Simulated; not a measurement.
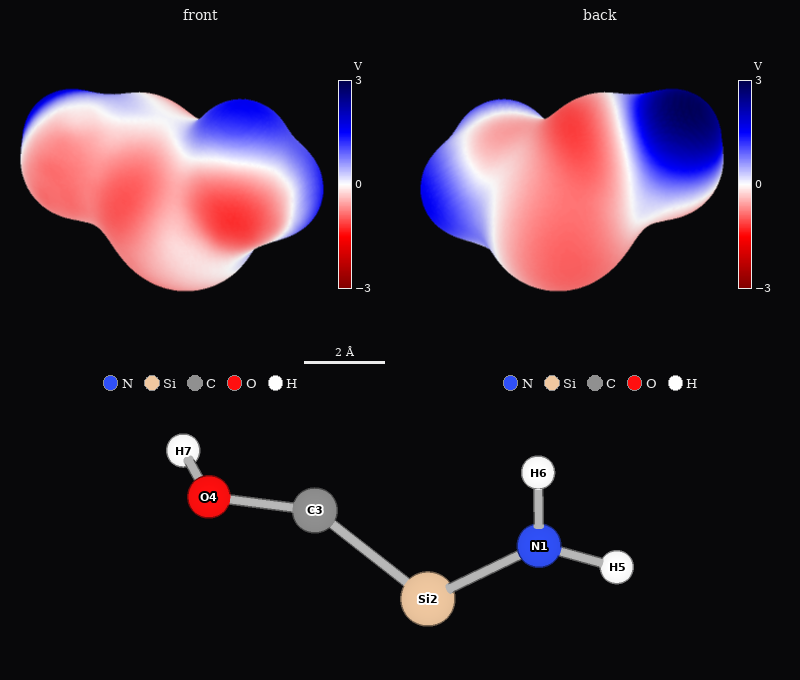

Figure 1: CH3NOSi (SMILES N[Si]#CO). The electrostatic potential painted on the density surface at 0.002 e/bohr³, seen from the front and from behind; the colour scale runs from red (negative) to blue (positive). The bare structure is drawn below in the same view.

Computed with RKS PBE-D4/def2-SVP.

Input

```
crystal:
  periodic: [false, false, false]
  atoms:
    - { symbol: "N", position_ang: [-1.17587, 1.52417, 0.04353] }
    - { symbol: Si, position_ang: [-0.29483, 0.09377, -0.25783] }
    - { symbol: C, position_ang: [0.88612, -1.02939, 0.305] }
    - { symbol: O, position_ang: [1.12191, -2.28577, -0.17726] }
    - { symbol: H, position_ang: [-0.78741, 2.42147, -0.20898] }
    - { symbol: H, position_ang: [-1.75048, 1.59651, 0.87234] }
    - { symbol: H, position_ang: [0.35537, -2.84821, -0.00705] }
basis:
  gaussian: { orbitals: def2-SVP }
hamiltonian:
  xc: pbe
  dispersion: d4
relax:
  f_tol: 0.015
  max_steps: 40
output:
  orbitals: {}
```

Launched as:

```sh
dft run input.yaml --threads 1 --pin off --max-ram 2048MiB --backend cpu --events-out ev --progress --plain --runs-dir out
```

The fields are those of the relaxed geometry.

Describe the electrostatic potential map.

Answer. The most negative region (about −1.2 V) lies over N1, the most positive (about +2.9 V) over H7. N1 is a likely acceptor of a hydrogen bond.

Timing: the PBE-D4/def2-SVP relaxation behind this (7 atoms in its input) needed 58 s of wall time on one thread of Intel Xeon Platinum 8375C (Ice Lake), with a peak memory of 0.18 GiB. The host was shared, so the time is rough. The program was a development build.
